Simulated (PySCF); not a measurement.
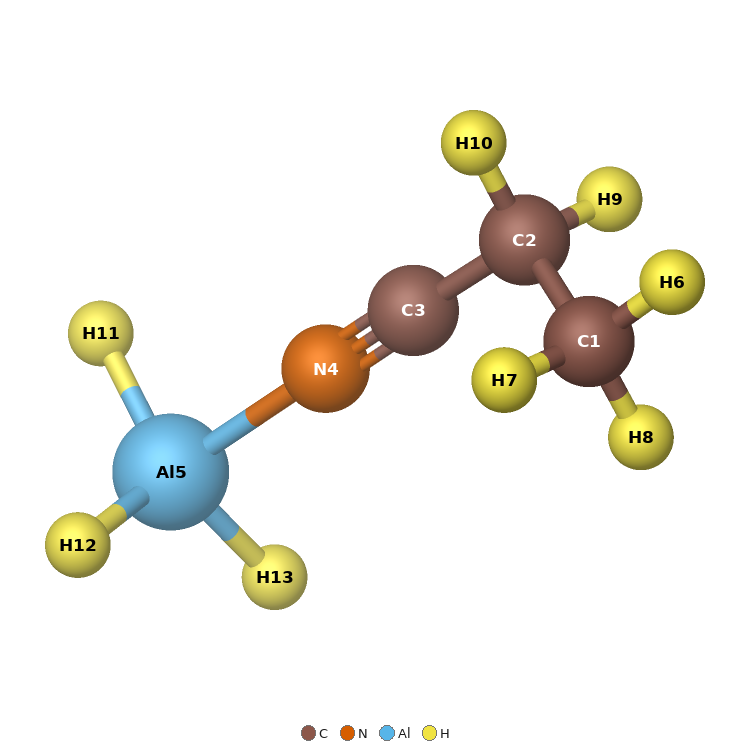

The computed structure is the end point of a PBE0-D3(BJ)/def2-SVP optimisation. No frequency run is at hand to confirm it as a minimum. Method: B3LYP/pcJ-1 indirect spin-spin coupling, non-relativistic, gas phase (PySCF 2.14.0). Isotopes: 27Al, 13C, 1H, 15N.

Give the spin–spin coupling constants of these pairs, with the number of bonds between them: C3/N4, N4/H12, N4/H13, C1/N4, N4/H10, N4/H9.

```json
{"pair": "C3, N4", "bonds apart": "1", "J (Hz)": "−37.5"}
{"pair": "N4, H12", "bonds apart": "2", "J (Hz)": "−5.3"}
{"pair": "N4, H13", "bonds apart": "2", "J (Hz)": "−5.2"}
{"pair": "C1, N4", "bonds apart": "3", "J (Hz)": "−0.8"}
{"pair": "N4, H10", "bonds apart": "3", "J (Hz)": "−2.1"}
{"pair": "N4, H9", "bonds apart": "3", "J (Hz)": "−2.1"}
```

Time and hardware: the B3LYP/pcJ-1 indirect spin-spin coupling run behind this (13 atoms in its input) needed 19 s of wall time on one thread of Intel Xeon 6975P-C, with a peak memory of 0.92 GiB. The host was shared with other jobs.
